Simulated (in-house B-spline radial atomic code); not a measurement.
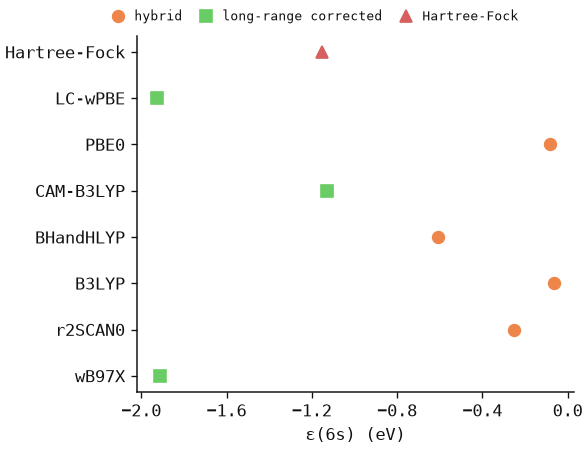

The Au⁻ ion in the configuration [Xe] 4f14 5d10 6s2. All runs are scalar-relativistic, spin-polarised and spherical, computed with an in-house B-spline radial code (spin-free X2C). Hartree-Fock is the average over the configuration. The plot shows the eigenvalue (eV) of the 6s orbital by 8 methods.

> How much do the methods differ, and in which order?

The deepest is LC-wPBE (−1.93) and the shallowest B3LYP (−0.0629), a spread of 1.87 eV. In order (eV): LC-wPBE (−1.93), wB97X (−1.91), Hartree-Fock (−1.15), CAM-B3LYP (−1.13), BHandHLYP (−0.610), r2SCAN0 (−0.253), PBE0 (−0.0825), B3LYP (−0.0629).

Run times: 8 timed runs behind this needed 1.7 to 14 s of wall time each (median 2.1 s), on one thread (processor not recorded).
